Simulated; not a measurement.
## Single-point calculation, with input and output: C₃₈H₁₂F₆S₁₂

The run: single-point calculation of C₃₈H₁₂F₆S₁₂, multiplicity 2. Method and program: UKS r2SCANh-d3bjatm/STO-3G.

The geometry comes from this level: r2SCAN-D4/def2-SVP.

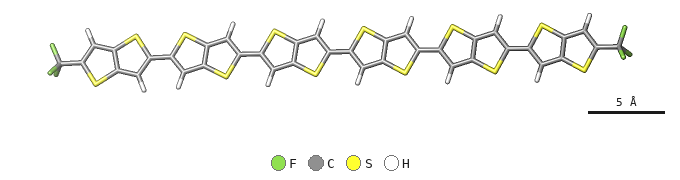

Figure 1. The input geometry (stick view, seen at a tilt).

Input file:
```yaml
crystal:
  periodic: [false, false, false]
  atoms:
    - {symbol: F, position_ang: [-19.338647, 1.282879, -1.579876]}
    - {symbol: C, position_ang: [-18.813149, 0.065692, -1.810536]}
    - {symbol: F, position_ang: [-19.365904, -0.794313, -0.940341]}
    - {symbol: F, position_ang: [-19.211870, -0.293748, -3.045095]}
    - {symbol: C, position_ang: [-17.328532, 0.064531, -1.673997]}
    - {symbol: C, position_ang: [-16.580746, -0.781195, -0.882790]}
    - {symbol: C, position_ang: [-15.200225, -0.503074, -1.018239]}
    - {symbol: S, position_ang: [-13.742951, -1.147652, -0.334401]}
    - {symbol: C, position_ang: [-12.760277, -0.005810, -1.248563]}
    - {symbol: C, position_ang: [-11.329094, -0.027036, -1.108524]}
    - {symbol: C, position_ang: [-10.550356, -0.880336, -0.333610]}
    - {symbol: C, position_ang: [-9.177233, -0.584115, -0.451871]}
    - {symbol: S, position_ang: [-7.719253, -1.236036, 0.224624]}
    - {symbol: C, position_ang: [-6.736664, -0.067544, -0.657142]}
    - {symbol: C, position_ang: [-5.308168, -0.083753, -0.513489]}
    - {symbol: C, position_ang: [-4.516957, -1.005820, 0.166005]}
    - {symbol: C, position_ang: [-3.147842, -0.680336, 0.081075]}
    - {symbol: S, position_ang: [-1.679811, -1.385301, 0.679066]}
    - {symbol: C, position_ang: [-0.713497, -0.114841, -0.070113]}
    - {symbol: C, position_ang: [0.714996, -0.123639, 0.070554]}
    - {symbol: C, position_ang: [1.522226, -1.085935, 0.671317]}
    - {symbol: C, position_ang: [2.885884, -0.731090, 0.614913]}
    - {symbol: S, position_ang: [4.366523, -1.455640, 1.156255]}
    - {symbol: C, position_ang: [5.309301, -0.108659, 0.519148]}
    - {symbol: C, position_ang: [6.737692, -0.098428, 0.663377]}
    - {symbol: C, position_ang: [7.562944, -1.075941, 1.211668]}
    - {symbol: C, position_ang: [8.919408, -0.691256, 1.176651]}
    - {symbol: S, position_ang: [10.413175, -1.416495, 1.673886]}
    - {symbol: C, position_ang: [11.328223, -0.014552, 1.126358]}
    - {symbol: C, position_ang: [12.761662, 0.033081, 1.259748]}
    - {symbol: C, position_ang: [13.624699, 0.984214, 0.726434]}
    - {symbol: C, position_ang: [14.967180, 0.715254, 1.070405]}
    - {symbol: S, position_ang: [16.486843, 1.483925, 0.742868]}
    - {symbol: C, position_ang: [17.326859, 0.257040, 1.659832]}
    - {symbol: C, position_ang: [18.811966, 0.303483, 1.780875]}
    - {symbol: F, position_ang: [19.241583, 1.488892, 2.251212]}
    - {symbol: F, position_ang: [19.425854, 0.118636, 0.596834]}
    - {symbol: F, position_ang: [19.246492, -0.653877, 2.615713]}
    - {symbol: C, position_ang: [16.492104, -0.700107, 2.195768]}
    - {symbol: C, position_ang: [15.144235, -0.434911, 1.857260]}
    - {symbol: S, position_ang: [13.620306, -1.191161, 2.189135]}
    - {symbol: C, position_ang: [10.502313, 0.962032, 0.577999]}
    - {symbol: C, position_ang: [9.148744, 0.573442, 0.606257]}
    - {symbol: S, position_ang: [7.655646, 1.301222, 0.107105]}
    - {symbol: C, position_ang: [4.500213, 0.851335, -0.082045]}
    - {symbol: C, position_ang: [3.138145, 0.495189, -0.024740]}
    - {symbol: S, position_ang: [1.659850, 1.223590, -0.563030]}
    - {symbol: C, position_ang: [-1.506103, 0.807932, -0.747244]}
    - {symbol: C, position_ang: [-2.874875, 0.484073, -0.658054]}
    - {symbol: S, position_ang: [-4.341477, 1.191112, -1.254492]}
    - {symbol: C, position_ang: [-7.516405, 0.786182, -1.432270]}
    - {symbol: C, position_ang: [-8.889611, 0.490162, -1.311756]}
    - {symbol: S, position_ang: [-10.346857, 1.144248, -1.985933]}
    - {symbol: C, position_ang: [-13.535665, 0.831702, -2.041697]}
    - {symbol: C, position_ang: [-14.912709, 0.544335, -1.907930]}
    - {symbol: S, position_ang: [-16.366408, 1.198668, -2.588803]}
    - {symbol: H, position_ang: [-17.024941, -1.547951, -0.247432]}
    - {symbol: H, position_ang: [-10.972302, -1.676129, 0.282897]}
    - {symbol: H, position_ang: [-4.927805, -1.872796, 0.686091]}
    - {symbol: H, position_ang: [1.125737, -1.998261, 1.119967]}
    - {symbol: H, position_ang: [7.184503, -2.018873, 1.609972]}
    - {symbol: H, position_ang: [13.286608, 1.816786, 0.108707]}
    - {symbol: H, position_ang: [16.853814, -1.535485, 2.795995]}
    - {symbol: H, position_ang: [10.876425, 1.911695, 0.194260]}
    - {symbol: H, position_ang: [4.894987, 1.760906, -0.537822]}
    - {symbol: H, position_ang: [-1.095017, 1.666637, -1.280578]}
    - {symbol: H, position_ang: [-7.093728, 1.574702, -2.057119]}
    - {symbol: H, position_ang: [-13.112062, 1.608487, -2.680719]}
basis:
  gaussian: {orbitals: STO-3G, fitting: {mean_field: def2-universal-jkfit}}
magnetization: {spin_polarized: true, initial_magnetization: 1}
hamiltonian: {xc: {name: r2SCANh}, dispersion: d3bjatm, pseudopotentials: {relativity: scalar}}
scf: {omitted_lower_state_checks: [starts]}
```

Run on 11 CPU threads, shared host.

Run as:
```bash
dft run in.yaml --threads 11 --pin off --events-out ev --progress --plain --max-ram 166912MiB --backend cuda --devices 0, --max-vram 75GiB
```

Output:
```
Error: a molecule whose nuclei and cores have a total charge of 486 cannot have a net charge of 0 together with 1 unpaired electrons
```

Outcome:

- outcome: refused by the program

What went wrong:

This input holds a deliberate fault: the charge and multiplicity don't fit the number of electrons. The program refused the input: “a molecule whose nuclei and cores have a total charge of 486 cannot have a net charge of 0 together with 1 unpaired electrons”

The run behind this (68 atoms in its input) lasted 0.05 s of wall time on one NVIDIA H100 GPU, with 11 threads of AMD EPYC 7R13. The machine was shared with other jobs. The program was a development build.
